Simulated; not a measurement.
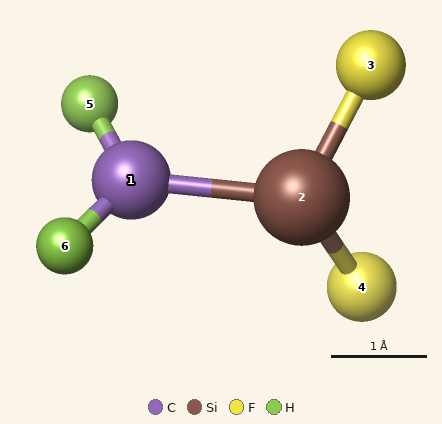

The starting structure (ball-and-stick view, seen on its broad side; atoms are numbered from 1 in the order of the input). Bond lengths as drawn: C–H 1.08 Å, C–Si 1.81 Å and F–Si 1.58 Å.

CH2F2Si: geometry relaxation

The run: geometry relaxation of CH2F2Si. Method and program: wB97X-V/def2-SVP, RKS.

Figures and captions count atoms from 1; the log counts them from 0 in places.

## Input
```yaml
crystal:
  periodic: [false, false, false]
  atoms:
    - {symbol: C, position_ang: [-0.691800, 0.401700, 0.763500]}
    - {symbol: Si, position_ang: [0.442900, -0.260900, -0.483500]}
    - {symbol: F, position_ang: [0.009400, 0.178500, -1.934200]}
    - {symbol: F, position_ang: [0.495400, -1.838000, -0.481100]}
    - {symbol: H, position_ang: [-1.731100, 0.616200, 0.542200]}
    - {symbol: H, position_ang: [-0.380400, 0.593100, 1.784100]}
basis:
  gaussian:
    orbitals: def2-SVP
hamiltonian:
  xc: {name: wB97X-V}
relax: {}
```

Machine: 1 thread of Arm Neoverse V2, 128 GiB of memory available, shared host.

Run as:
```bash
dft run in.yaml --threads 1 --pin off --max-ram 3480MiB --events-out events.jsonl --progress --plain --runs-dir runs
```

## What the program printed
```
The last accepted step is kept in runs//last_step.txt (removed where the run ends without a failure and the disk answers)
Functional definition: wB97X-V
  name "wB97X-V"
  parameter omega = 0.3/bohr
  parameter cx = 0.167
  parameter cx1 = 0.603
  parameter cx2 = 1.194
  parameter css0 = 0.556
  parameter css1 = -0.257
  parameter cos0 = 1.219
  parameter cos1 = -1.850
  parameter b = 6.0
  parameter c = 0.01
  exchange = spin_sum(e_x_unif_sr(omega)*poly(b97_u_x, 1 - cx, cx1, cx2)) + cx*exact_x_sr(omega) + exact_x_lr(omega)
  correlation = spin_sum(e_c_pw_same_spin*poly(b97_u_same, css0, css1))
      + integral(e_c_pw_opposite_spin*poly(b97_u_opposite, cos0, cos1)) + vv10(b, c)
719 factors; integrals over basis functions are off by at most 4.4e-4 eV
235 factors; integrals over basis functions are off by at most 4.3e-7 eV
mean field evaluation 1: about -14362.5831 eV, gradient 5.1e1 eV
mean field evaluation 2: about -14361.4007 eV, gradient 5.7e1 eV
mean field evaluation 4: about -14369.1920 eV, gradient 4.3e0 eV
mean field evaluation 8: about -14369.2683 eV, gradient 2.9e-1 eV
mean field evaluation 16: about -14369.2702 eV, gradient 1.5e-4 eV
mean field -14369.27016273 eV, -528.0609386391 hartree, gradient 2.9e-5 eV, S^2 0.000000; 0 other end points of the search recorded, 0 dependent functions left out
the calculation of the forces begins
reference -14369.27016139 eV, -528.0609385899 hartree; 20, 20 occupied and 50, 50 virtual orbitals, 719 factors
relax step   1: F+E_penalty+E_count = -14369.27016273 eV  Δ(F+E_penalty+E_count) = +0.000e0 eV  max|allowed force component| = 2.826e0 eV/Å  Δτ_max = 0.0000 Å  (30 SCF iters, accepted)
these checks for a lower state are left out or cut short: starts, cluster_reference, orbital_swaps, neighbouring_geometries, increment
719 factors; integrals over basis functions are off by at most 4.1e-4 eV
235 factors; integrals over basis functions are off by at most 4.3e-7 eV
mean field -14370.04007926 eV, -528.0892325498 hartree, gradient 4.2e-5 eV, S^2 0.000000; 0 other end points of the search recorded, 0 dependent functions left out
the calculation of the forces begins
reference -14370.04007795 eV, -528.0892325015 hartree; 20, 20 occupied and 50, 50 virtual orbitals, 719 factors
relax step   2: F+E_penalty+E_count = -14370.04007926 eV  Δ(F+E_penalty+E_count) = -7.699e-1 eV  max|allowed force component| = 2.217e0 eV/Å  Δτ_max = 0.1950 Å  (35 SCF iters, accepted)
these checks for a lower state are left out or cut short: starts, cluster_reference, orbital_swaps, neighbouring_geometries, increment
719 factors; integrals over basis functions are off by at most 3.5e-4 eV
235 factors; integrals over basis functions are off by at most 4.3e-7 eV
mean field -14370.56116879 eV, -528.1083822368 hartree, gradient 4.6e-5 eV, S^2 0.000000; 0 other end points of the search recorded, 0 dependent functions left out
the calculation of the forces begins
reference -14370.56116751 eV, -528.1083821899 hartree; 20, 20 occupied and 50, 50 virtual orbitals, 719 factors
relax step   3: F+E_penalty+E_count = -14370.56116879 eV  Δ(F+E_penalty+E_count) = -5.211e-1 eV  max|allowed force component| = 1.835e0 eV/Å  Δτ_max = 0.1992 Å  (35 SCF iters, accepted)
these checks for a lower state are left out or cut short: starts, cluster_reference, orbital_swaps, neighbouring_geometries, increment
719 factors; integrals over basis functions are off by at most 3.9e-4 eV
235 factors; integrals over basis functions are off by at most 4.3e-7 eV
mean field evaluation 32: about -14370.3567 eV, gradient 1.2e1 eV
mean field -14370.86027262 eV, -528.1193741000 hartree, gradient 4.7e-5 eV, S^2 0.000000; 0 other end points of the search recorded, 0 dependent functions left out
the calculation of the forces begins
reference -14370.86027135 eV, -528.1193740532 hartree; 20, 20 occupied and 50, 50 virtual orbitals, 719 factors
relax step   4: F+E_penalty+E_count = -14370.86027262 eV  Δ(F+E_penalty+E_count) = -2.991e-1 eV  max|allowed force component| = 1.653e0 eV/Å  Δτ_max = 0.1951 Å  (32 SCF iters, accepted)
these checks for a lower state are left out or cut short: starts, cluster_reference, orbital_swaps, neighbouring_geometries, increment
719 factors; integrals over basis functions are off by at most 4.2e-4 eV
235 factors; integrals over basis functions are off by at most 4.3e-7 eV
mean field -14371.03746854 eV, -528.1258859298 hartree, gradient 2.1e-5 eV, S^2 0.000000; 0 other end points of the search recorded, 0 dependent functions left out
the calculation of the forces begins
reference -14371.03746727 eV, -528.1258858831 hartree; 20, 20 occupied and 50, 50 virtual orbitals, 719 factors
relax step   5: F+E_penalty+E_count = -14371.03746854 eV  Δ(F+E_penalty+E_count) = -1.772e-1 eV  max|allowed force component| = 8.166e-1 eV/Å  Δτ_max = 0.2000 Å  (32 SCF iters, accepted)
these checks for a lower state are left out or cut short: starts, cluster_reference, orbital_swaps, neighbouring_geometries, increment
719 factors; integrals over basis functions are off by at most 4.3e-4 eV
235 factors; integrals over basis functions are off by at most 4.4e-7 eV
mean field -14371.04355813 eV, -528.1261097183 hartree, gradient 2.3e-5 eV, S^2 0.000000; 0 other end points of the search recorded, 0 dependent functions left out
the calculation of the forces begins
reference -14371.04355685 eV, -528.1261096712 hartree; 20, 20 occupied and 50, 50 virtual orbitals, 719 factors
relax step   6: F+E_penalty+E_count = -14371.04355813 eV  Δ(F+E_penalty+E_count) = -6.090e-3 eV  max|allowed force component| = 6.537e-1 eV/Å  Δτ_max = 0.0608 Å  (32 SCF iters, accepted)
these checks for a lower state are left out or cut short: starts, cluster_reference, orbital_swaps, neighbouring_geometries, increment
719 factors; integrals over basis functions are off by at most 4.0e-4 eV
235 factors; integrals over basis functions are off by at most 4.4e-7 eV
mean field -14371.04366808 eV, -528.1261137585 hartree, gradient 1.9e-5 eV, S^2 0.000000; 0 other end points of the search recorded, 0 dependent functions left out
the calculation of the forces begins
reference -14371.04366680 eV, -528.1261137115 hartree; 20, 20 occupied and 50, 50 virtual orbitals, 719 factors
relax step   7: F+E_penalty+E_count = -14371.04366808 eV  Δ(F+E_penalty+E_count) = -1.099e-4 eV  max|allowed force component| = 1.739e-1 eV/Å  Δτ_max = 0.1393 Å  (31 SCF iters, accepted)
these checks for a lower state are left out or cut short: starts, cluster_reference, orbital_swaps, neighbouring_geometries, increment
719 factors; integrals over basis functions are off by at most 4.2e-4 eV
235 factors; integrals over basis functions are off by at most 4.4e-7 eV
mean field -14371.06587324 eV, -528.1269297832 hartree, gradient 6.7e-5 eV, S^2 0.000000; 0 other end points of the search recorded, 0 dependent functions left out
the calculation of the forces begins
reference -14371.06587196 eV, -528.1269297363 hartree; 20, 20 occupied and 50, 50 virtual orbitals, 719 factors
relax step   8: F+E_penalty+E_count = -14371.06587324 eV  Δ(F+E_penalty+E_count) = -2.221e-2 eV  max|allowed force component| = 1.611e-1 eV/Å  Δτ_max = 0.1009 Å  (27 SCF iters, accepted)
these checks for a lower state are left out or cut short: starts, cluster_reference, orbital_swaps, neighbouring_geometries, increment
719 factors; integrals over basis functions are off by at most 4.2e-4 eV
235 factors; integrals over basis functions are off by at most 4.4e-7 eV
mean field evaluation 64: about -14371.0608 eV, gradient 9.3e-1 eV
mean field -14371.06740951 eV, -528.1269862403 hartree, gradient 3.8e-5 eV, S^2 0.000000; 0 other end points of the search recorded, 0 dependent functions left out
the calculation of the forces begins
reference -14371.06740824 eV, -528.1269861933 hartree; 20, 20 occupied and 50, 50 virtual orbitals, 719 factors
relax step   9: F+E_penalty+E_count = -14371.06740951 eV  Δ(F+E_penalty+E_count) = -1.536e-3 eV  max|allowed force component| = 2.794e-2 eV/Å  Δτ_max = 0.0170 Å  (27 SCF iters, accepted)
these checks for a lower state are left out or cut short: starts, cluster_reference, orbital_swaps, neighbouring_geometries, increment
719 factors; integrals over basis functions are off by at most 4.2e-4 eV
235 factors; integrals over basis functions are off by at most 4.4e-7 eV
mean field -14371.06749026 eV, -528.1269892075 hartree, gradient 2.1e-5 eV, S^2 0.000000; 0 other end points of the search recorded, 0 dependent functions left out
the calculation of the forces begins
reference -14371.06748898 eV, -528.1269891606 hartree; 20, 20 occupied and 50, 50 virtual orbitals, 719 factors
relax step  10: F+E_penalty+E_count = -14371.06749026 eV  Δ(F+E_penalty+E_count) = -8.074e-5 eV  max|allowed force component| = 2.605e-3 eV/Å  Δτ_max = 0.0049 Å  (25 SCF iters, accepted)
```

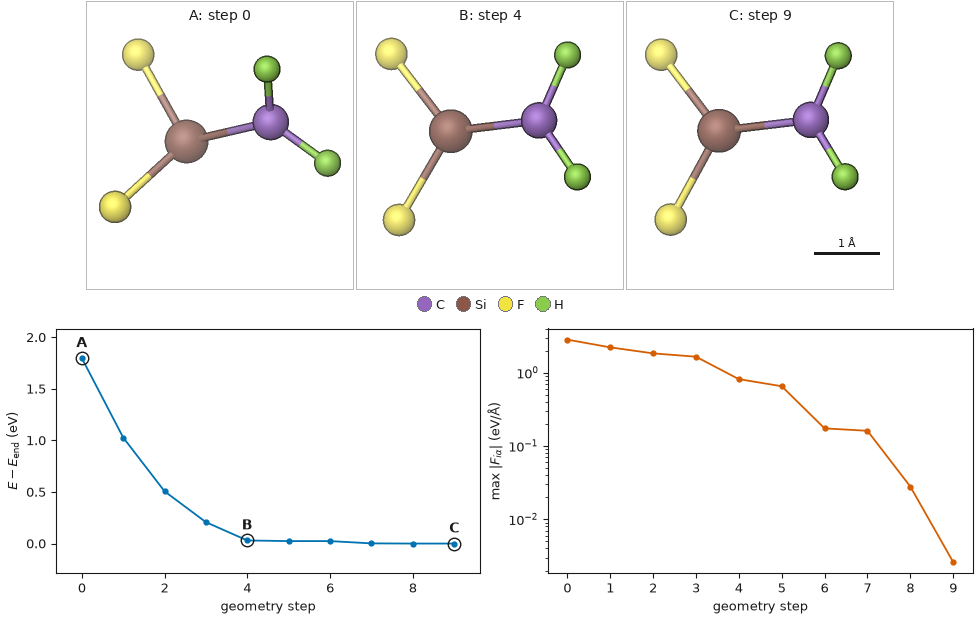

Frames of the relaxation (ball-and-stick view, seen at an oblique angle) above the curves, on which the letters mark them (the first geometry is step 0 here and step 1 in the log).

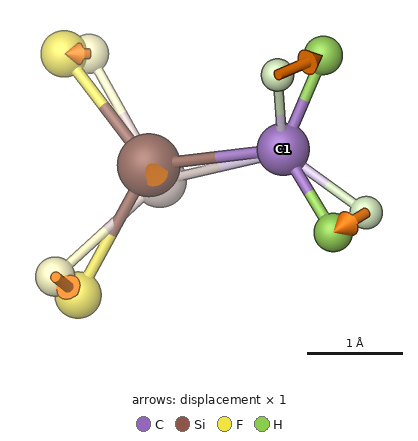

Start (faint) and end (solid) with the displacements as orange arrows, at true length (ball-and-stick view, seen at an oblique angle). The two geometries are laid on each other by the best rigid fit. H5 moves most after the best rigid fit: 0.70 Å. Largest moves by element: H 0.70 Å, F 0.58 Å, Si 0.45 Å, C 0.06 Å. Among the contacts that change: C1–Si2 1.812 → 1.674 Å, Si2–F3 1.577 → 1.603 Å, C1–H5 1.084 → 1.093 Å. Among the angles that change: C1–Si2–F3 111.1° → 127.2°, C1–Si2–F4 112.7° → 127.1°, H5–C1–H6 115.6° → 118.3°. The energy falls by 1.797 eV in 9 geometry steps. Largest force component: 2.8 eV/Å at the start, 0.0026 eV/Å at the end. (Atoms are counted from 1 in the order of the input.)

```
719 factors; integrals over basis functions are off by at most 4.2e-4 eV
235 factors; integrals over basis functions are off by at most 4.4e-7 eV
mean field -14371.06749026 eV, -528.1269892075 hartree, gradient 2.1e-5 eV, S^2 0.000000; 1 other end points of the search recorded, 0 dependent functions left out
the calculation of the forces begins
reference -14371.06748898 eV, -528.1269891606 hartree; 20, 20 occupied and 50, 50 virtual orbitals, 719 factors
Total energy: -14371.06748898 eV, -528.1269891606 hartree
Atom 0 at    -0.745186     0.413162     0.766882 Å, force    -0.000632     0.002605     0.001977 eV/Å
Atom 1 at     0.004645    -0.386384    -0.498280 Å, force    -0.000304    -0.000199     0.001663 eV/Å
Atom 2 at    -0.151811    -0.082283    -2.064405 Å, force    -0.000357     0.000369    -0.000040 eV/Å
Atom 3 at     1.028119    -1.615802    -0.394445 Å, force     0.000356    -0.000360    -0.000635 eV/Å
Atom 4 at    -1.429123     1.244134     0.578469 Å, force     0.000905    -0.001674    -0.001490 eV/Å
Atom 5 at    -0.562244     0.117773     1.802780 Å, force     0.000033    -0.000740    -0.001474 eV/Å
Dipole moment:    -0.021822     0.023667     0.036817 e Å
```

## Trajectory as extended XYZ (Å, eV, eV/Å), 10 frames, from step=1 to step=10
```
6
Properties=species:S:1:pos:R:3:forces:R:3 step=1 energy=-14369.27016
C    -0.6918    0.4017    0.7635    1.6111  -1.7241  -0.2837
Si    0.4429   -0.2609   -0.4835   -2.8263   1.9470   2.6062
F     0.0094    0.1785   -1.9342   -0.0950   0.0506  -1.7850
F     0.4954   -1.8380   -0.4811    1.2342  -1.4734  -0.1460
H    -1.7311    0.6162    0.5422   -0.0776   1.2783  -0.7466
H    -0.3804    0.5931    1.7841    0.1537  -0.0784   0.3551
6
Properties=species:S:1:pos:R:3:forces:R:3 step=2 energy=-14370.04008
C    -0.7360    0.2906    0.8180   -0.2093   0.1916  -0.8746
Si    0.3340   -0.2690   -0.4724   -2.2171  -0.0673   1.5651
F    -0.0187    0.1511   -1.9703    0.0986  -0.1456  -0.7662
F     0.6444   -1.8525   -0.4970    0.9226   0.2828  -0.1875
H    -1.7013    0.8040    0.4989    1.4786   0.0997   0.1004
H    -0.3780    0.5664    1.8138   -0.0735  -0.3612   0.1628
6
Properties=species:S:1:pos:R:3:forces:R:3 step=3 energy=-14370.56117
C    -0.7853    0.2660    0.8331   -0.6302   1.3370  -0.6422
Si    0.1631   -0.3007   -0.4671   -0.2768  -1.8178   0.0836
F    -0.0436    0.1025   -2.0173    0.0615  -0.2632   0.3025
F     0.8206   -1.8252   -0.4876   -0.1643   1.8350  -0.0915
H    -1.6103    0.9807    0.4857    1.2385  -0.5967   0.4547
H    -0.4000    0.4673    1.8442   -0.2286  -0.4942  -0.1071
6
Properties=species:S:1:pos:R:3:forces:R:3 step=4 energy=-14370.86027
C    -0.8130    0.3070    0.8071   -0.0162   1.0764  -0.1198
Si    0.0485   -0.3520   -0.4900    0.7152  -1.5623   0.2394
F    -0.0953    0.0269   -2.0495   -0.0554  -0.1935   0.3141
F     0.9640   -1.7371   -0.4440   -0.8450   1.6529  -0.1353
H    -1.5044    1.1435    0.5042    0.6196  -0.6553   0.4062
H    -0.4554    0.3024    1.8632   -0.4182  -0.3182  -0.7046
6
Properties=species:S:1:pos:R:3:forces:R:3 step=5 energy=-14371.03747
C    -0.7831    0.3681    0.7702   -0.1455   0.6079   0.5177
Si    0.0346   -0.3596   -0.4875    0.3834  -0.8166  -0.4482
F    -0.1732   -0.0755   -2.0579    0.0807   0.0014   0.2270
F     1.0355   -1.6331   -0.4093   -0.3614   0.5526  -0.0254
H    -1.4079    1.2540    0.5478    0.1778  -0.3964   0.1562
H    -0.5615    0.1367    1.8276   -0.1350   0.0512  -0.4273
6
Properties=species:S:1:pos:R:3:forces:R:3 step=6 energy=-14371.04356
C    -0.7688    0.4057    0.7774    0.5511  -0.4475  -0.5560
Si    0.0024   -0.4081   -0.5047   -0.4442   0.6537   0.6248
F    -0.1638   -0.0958   -2.0726    0.0115  -0.0391   0.1512
F     1.0644   -1.6046   -0.4123   -0.0670  -0.0575   0.0279
H    -1.3978    1.2806    0.5816   -0.0300  -0.1425  -0.0240
H    -0.5919    0.1129    1.8216   -0.0214   0.0330  -0.2239
6
Properties=species:S:1:pos:R:3:forces:R:3 step=7 energy=-14371.04367
C    -0.7473    0.4223    0.7555   -0.1181   0.1032   0.0671
Si    0.0000   -0.3672   -0.5222   -0.0434  -0.0365   0.1197
F    -0.0805   -0.0893   -2.1009   -0.1149   0.0399   0.1255
F     0.9707   -1.6344   -0.3740    0.1043   0.0265  -0.0075
H    -1.4997    1.2097    0.6448    0.1620   0.0085  -0.1739
H    -0.4988    0.1495    1.7877    0.0102  -0.1416  -0.1308
6
Properties=species:S:1:pos:R:3:forces:R:3 step=8 energy=-14371.06587
C    -0.7505    0.4132    0.7637   -0.0909   0.1371   0.1113
Si   -0.0029   -0.3859   -0.5020    0.0974  -0.0493  -0.0941
F    -0.1463   -0.0929   -2.0734   -0.0174   0.0031   0.0803
F     1.0311   -1.6081   -0.3873   -0.0589   0.0341  -0.0007
H    -1.4291    1.2584    0.5917    0.0983  -0.1611   0.0121
H    -0.5578    0.1060    1.7982   -0.0285   0.0362  -0.1089
6
Properties=species:S:1:pos:R:3:forces:R:3 step=9 energy=-14371.06741
C    -0.7437    0.4161    0.7658    0.0052  -0.0250  -0.0045
Si    0.0038   -0.3858   -0.4999   -0.0126   0.0144   0.0279
F    -0.1510   -0.0834   -2.0664    0.0040  -0.0032  -0.0027
F     1.0271   -1.6149   -0.3904    0.0023  -0.0009  -0.0114
H    -1.4312    1.2447    0.5818    0.0014   0.0061  -0.0047
H    -0.5606    0.1141    1.8001   -0.0003   0.0086  -0.0046
6
Properties=species:S:1:pos:R:3:forces:R:3 step=10 energy=-14371.06749
C    -0.7452    0.4132    0.7669   -0.0006   0.0026   0.0020
Si    0.0046   -0.3864   -0.4983   -0.0003  -0.0002   0.0017
F    -0.1518   -0.0823   -2.0644   -0.0004   0.0004   0.0000
F     1.0281   -1.6158   -0.3944    0.0004  -0.0004  -0.0006
H    -1.4291    1.2441    0.5785    0.0009  -0.0017  -0.0015
H    -0.5622    0.1178    1.8028    0.0000  -0.0007  -0.0015
```

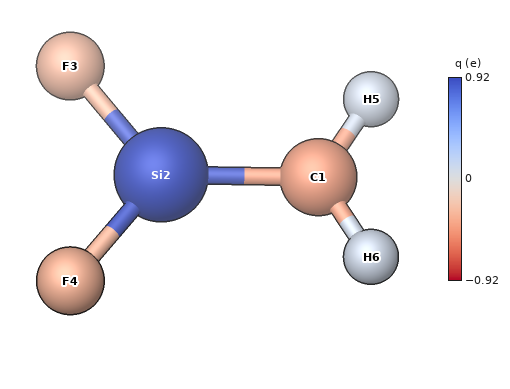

Mulliken charges, as the colour of each atom (ball-and-stick view, seen at an oblique angle; atoms are numbered from 1 in the order of the input). By element: C −0.43, Si +0.88, F −0.31 and H +0.09 e.

## Key numbers

```json
{"quantity": "outcome", "value": "converged"}
{"quantity": "total energy", "value": "−528.126989 hartree"}
{"quantity": "basis functions", "value": "70"}
{"quantity": "largest force", "value": "0.003 eV/Å"}
{"quantity": "SCF solution under orbital rotations", "value": "stable"}
{"quantity": "dipole moment", "value": "0.23 D"}
{"quantity": "wall time", "value": "69 s"}
{"quantity": "peak memory", "value": "0.18 GiB"}
```
